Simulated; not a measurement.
# 76SiO₂–24K₂O (mol %) glass: distribution of bond angles

A 76SiO₂–24K₂O (mol %) glass at 2.46 g/cm³. 114 atoms were melted at 4000 K with the pair potential of Pedone and co-workers (2006) and cooled to 300 K at 25 K/ps, and the energy was minimised.

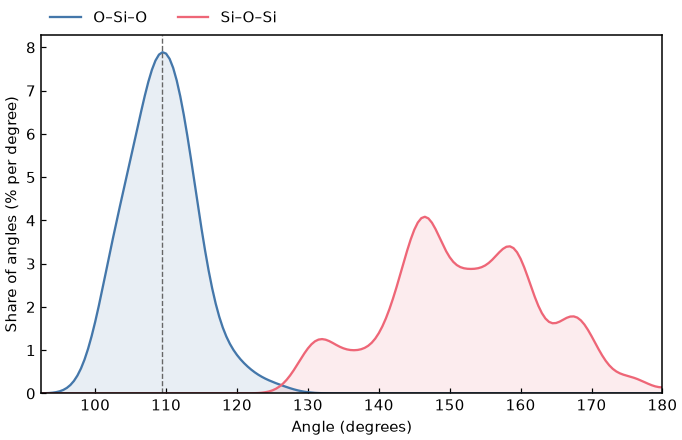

The O–Si–O angles average 109.4° with a standard deviation of 4.7°; every Si atom has four neighbours, and a regular tetrahedron has 109.5° (dashed). The Si–O–Si angles average 151.9° with a standard deviation of 10.8°. The order is thus within the units; the joints between them vary far more. The curves are smoothed by 2.5°.

Unless a measurement is named, the values are calculated.

The run (SCF, PBE, K18Si29O67, 114 atoms, k-mesh 1×1×1, cutoff 420 eV) took 13 s on 4 threads of Intel Xeon Platinum 8488C (Sapphire Rapids), shared host.
